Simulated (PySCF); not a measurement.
# Geometry relaxation of SnF₃ (charge −1)

- system: SnF₃, charge −1, SMILES [F][Sn-]([F])[F]
- method: PBE-D3(BJ)/ma-def2-SVP geometry optimisation, gas phase (PySCF 2.14.0)

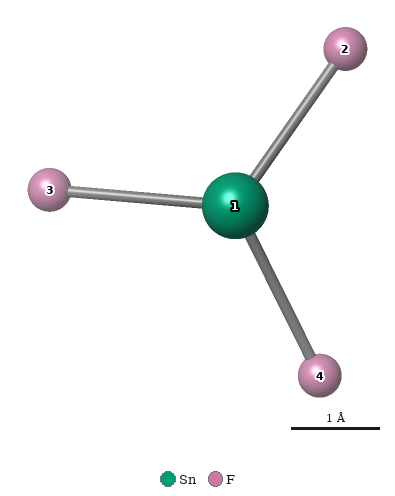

Figure 1. The structure as given in the input (ball-and-stick view, seen on its broad side; atoms are numbered from 1 in the order of the input). Sticks mark near contacts. Bond lengths as drawn: F–Sn 2.26 Å.

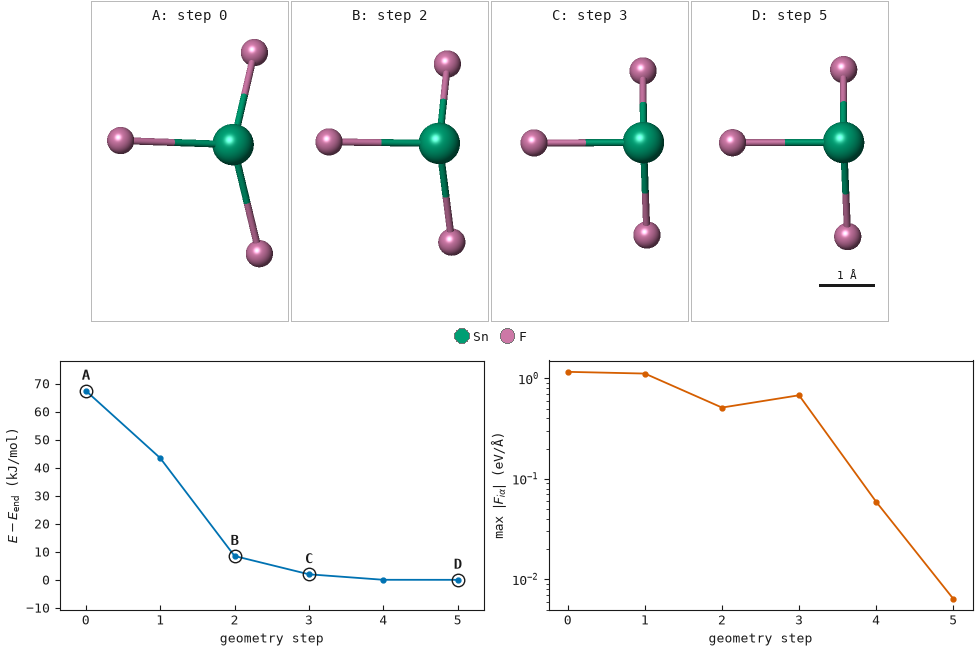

Figure 2. Frames of the relaxation (ball-and-stick view, seen at a tilt) above the curves, on which the letters mark them (steps are counted from 0).

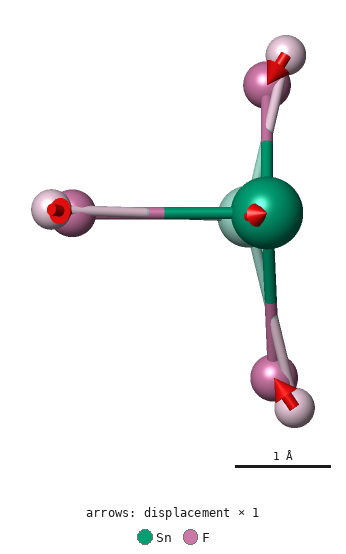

Figure 3. Start (faint) and end (solid) with the displacements as red arrows, at true length (ball-and-stick view, seen at a tilt). The two geometries are laid on each other by the best rigid fit. After 5 geometry steps the energy has fallen by 67.4 kJ/mol. Largest force component: 1.2 eV/Å at the start, 0.0064 eV/Å at the end. The largest moves after the best rigid fit, 0.38 Å, are those of F2, F3 and F4. Largest moves by element: F 0.38 Å, Sn 0.31 Å. Among the contacts that change: Sn1–F2 2.256 → 2.076 Å. Among the angles that change: F2–Sn1–F4 112.5° → 97.1°, F2–Sn1–F3 112.6° → 97.3°. (Atoms are counted from 1 in the order of the input.)

The input and output of the run follow.

### Input
```
{"job": {"xc": "PBE", "basis": "ma-def2-SVP", "d3": "d3bj", "grid": 1, "kind": "geom"}, "charge": -1, "multiplicity": 1}
Sn     0.004101     0.003054     0.460669
F      2.171082    -0.040487    -0.163972
F     -1.042468     1.899813    -0.171395
F     -1.112247    -1.852835    -0.171001
```

The first line tells a small driver script what to run in PySCF; the rest is the geometry in Å.

Command:
```bash
OMP_NUM_THREADS=1 python <driver script> task.json out
```

### The program's output
```
step   0  E = -513.52717494  max force = 0.022616
step   1  E = -513.53631464  max force = 0.021742
step   2  E = -513.54962369  max force = 0.009971
step   3  E = -513.55210705  max force = 0.013218
step   4  E = -513.55285294  max force = 0.001149
step   5  E = -513.55285820  max force = 0.000124
optimisation converged
```

### Trajectory as extended XYZ (Å, eV, eV/Å), 6 frames, from step=0 to step=5
```
4
Properties=species:S:1:pos:R:3:forces:R:3 step=0 energy=-13973.78619
Sn    0.0041    0.0031    0.4607    0.0019  -0.0011  -0.1712
F     2.1711   -0.0405   -0.1640   -1.1629   0.0269   0.0306
F    -1.0425    1.8998   -0.1714    0.5593  -1.0152   0.0724
F    -1.1122   -1.8528   -0.1710    0.6017   0.9894   0.0682
4
Properties=species:S:1:pos:R:3:forces:R:3 step=1 energy=-13974.03489
Sn    0.0039    0.0030    0.5799    0.0085  -0.0044  -0.5200
F     2.0848   -0.0384   -0.2054   -1.1180   0.0348   0.1886
F    -1.0010    1.8249   -0.2102    0.5358  -0.9825   0.1669
F    -1.0673   -1.7800   -0.2100    0.5737   0.9521   0.1644
4
Properties=species:S:1:pos:R:3:forces:R:3 step=2 energy=-13974.39705
Sn    0.0029    0.0024    0.6403   -0.0213   0.0001   0.5127
F     1.9230   -0.0303   -0.2215   -0.2629   0.0134  -0.1390
F    -0.9244    1.6799   -0.2319    0.1272  -0.2591  -0.1863
F    -0.9811   -1.6424   -0.2327    0.1570   0.2456  -0.1874
4
Properties=species:S:1:pos:R:3:forces:R:3 step=3 energy=-13974.46463
Sn   -0.0053    0.0023    0.7618    0.0233   0.0011   0.6797
F     1.7763   -0.0181   -0.2447    0.3573  -0.0065  -0.2141
F    -0.8580    1.5391   -0.2808   -0.1921   0.3422  -0.2337
F    -0.8926   -1.5138   -0.2821   -0.1885  -0.3368  -0.2319
4
Properties=species:S:1:pos:R:3:forces:R:3 step=4 energy=-13974.48492
Sn   -0.0032    0.0027    0.7664   -0.0143   0.0038  -0.0591
F     1.8108   -0.0191   -0.2482   -0.0313  -0.0006   0.0052
F    -0.8765    1.5730   -0.2815    0.0180  -0.0335   0.0267
F    -0.9106   -1.5471   -0.2824    0.0277   0.0303   0.0272
4
Properties=species:S:1:pos:R:3:forces:R:3 step=5 energy=-13974.48507
Sn   -0.0034    0.0033    0.7665    0.0012   0.0027  -0.0053
F     1.8068   -0.0184   -0.2505   -0.0061   0.0001  -0.0064
F    -0.8763    1.5697   -0.2808   -0.0005  -0.0020   0.0053
F    -0.9066   -1.5450   -0.2810    0.0054  -0.0008   0.0063
```

### Results in brief

- outcome: converged
- total energy: −513.552858 hartree
- point group: C3v
- hardware: 1 CPU thread, shared host
- wall time: 17 s
- peak memory: 0.3 GiB

Hardware used: one thread of Arm Neoverse V1. The machine was shared with other jobs.
